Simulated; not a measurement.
# C$_{3}$H$_{2}$FNO (SMILES Fc1ncco1): what the fields show

Input file:

```
crystal:
  periodic: [false, false, false]
  atoms:
    - symbol: C
      position_ang: [-0.583123, 1.114984, -0.082661]
    - symbol: C
      position_ang: [-1.013482, 0.768463, -2.099199]
    - symbol: C
      position_ang: [0.080516, 1.577122, -2.054873]
    - symbol: F
      position_ang: [-0.529900, 1.172780, 1.216613]
    - symbol: "N"
      position_ang: [-1.431798, 0.477884, -0.806333]
    - symbol: O
      position_ang: [0.364103, 1.805502, -0.724722]
    - symbol: H
      position_ang: [-1.532956, 0.372354, -2.970808]
    - symbol: H
      position_ang: [0.736508, 2.051287, -2.779074]
basis:
  gaussian:
    orbitals: def2-TZVPD
total_charge: 0
hamiltonian:
  xc: {name: PBE0}
output: {forces: true, orbitals: {seedname: orbitals}}
```

Command:

```sh
dft run input.yaml --threads 2 --pin off --max-ram 5220MiB --events-out events.jsonl --progress --plain --runs-dir runs
```

Geometry: r2SCAN-D4/def2-SVP.

Level of theory: isolated molecule in a Gaussian basis; Kohn-Sham density functional theory, functional PBE0.

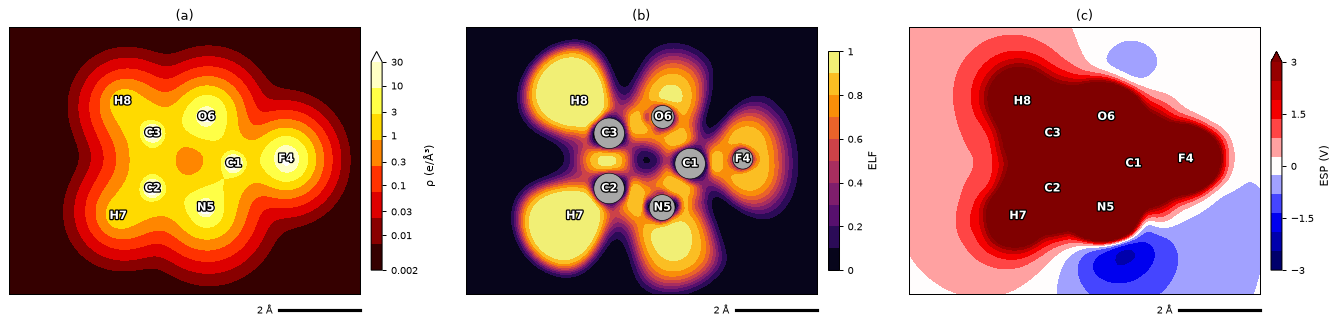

Figure 1. (a) electron density; (b) ELF; (c) electrostatic potential on the molecular plane. Grey discs cover the atomic cores in the ELF map.

What do the fields say about this system?

Answer. Atoms in the plane: C, F, N, O and H.
C–N (1.28 Å): the density is about 2.8 e/Å³ at the midpoint; the ELF peaks at about 0.90 between the atoms: a covalent bond.
C–F (1.30 Å): ρ at the midpoint is about 2.6 e/Å³; the ELF peaks at about 0.85 between the atoms, as expected for a polar covalent bond.
C–O (1.34 Å): ρ at the midpoint is about 2.5 e/Å³; the ELF peaks at about 0.90 between the atoms, as expected for a shared but strongly polarised pair.
C–C (1.36 Å): the density is about 2.3 e/Å³ at the midpoint; the ELF peaks at about 0.95 between the atoms (localised, covalent bonding).
C–H (1.09 Å): the density is about 2.1 e/Å³ at the midpoint; the ELF climbs to about 1 towards the hydrogen, as it does in any bond to H; a covalent bond by its length.
The ELF also peaks beside N5, F4 and O6, away from the bonds: lone-pair regions.
In this plane, outside the dense part of the molecule, the potential is most negative (−2.0 V) near N5.

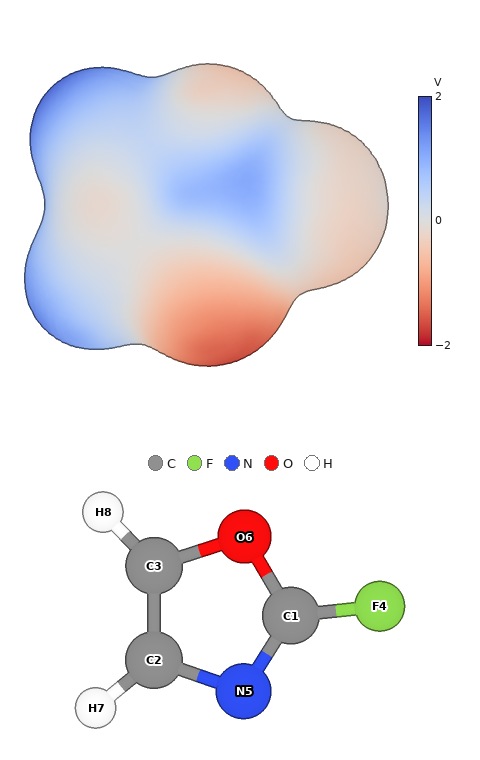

Figure 2. The molecular electrostatic potential painted on the density surface at 0.002 e/bohr³, seen at a tilt; the colour scale runs from red (negative) to blue (positive). The bare structure is drawn below in the same view.

Where is the surface potential most negative and most positive?

Answer. The most negative region (about −1.6 V, or −37 kcal/mol for a unit charge) lies over N5, the most positive (about +1.7 V, or +39 kcal/mol for a unit charge) over H8. N5 is a likely acceptor of a hydrogen bond.

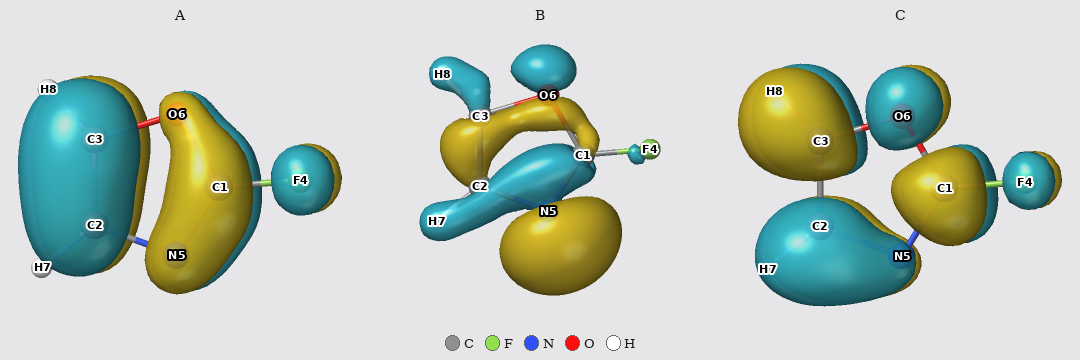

Figure 3. Three frontier orbitals at ±0.1 Å⁻³ᐟ² (yellow and cyan are the two phases), in no order.

Order the three orbitals by energy and name them.

Answer. B is the HOMO−1 (−9.09 eV). It lies mainly on N5 (about 70 %), C2 (about 10 %) and C1 (about 10 %); it is symmetric in the molecular plane (an in-plane orbital: σ, lone-pair or in-plane π type); largely a lone pair of N5. A is the HOMO (−7.42 eV). Its weight (Hirshfeld) is mainly on C3 (about 35 %), C2 (about 25 %), C1 (about 15 %), N5 (about 10 %) and F4 (about 5 %); it changes sign across the molecular plane (π type); π-bonding across C1–N5 and C2–C3; π-antibonding (a node) across C2–N5. C is the LUMO (−0.24 eV). By Hirshfeld shares it lies mainly on C3 (about 25 %), C1 (about 20 %), C2 (about 20 %), O6 (about 15 %) and N5 (about 10 %); it changes sign across the molecular plane (π type); π-bonding across C2–N5; π-antibonding (a node) across C1–N5, C1–O6, C2–C3 and C3–O6.

What is the HOMO–LUMO gap?

Answer. 7.18 eV between the orbital energies.

The run behind this (8 atoms in its input) needed 8.4 s of wall time on 2 threads of Arm Neoverse V2. The host was shared with other jobs. The program was a development build.
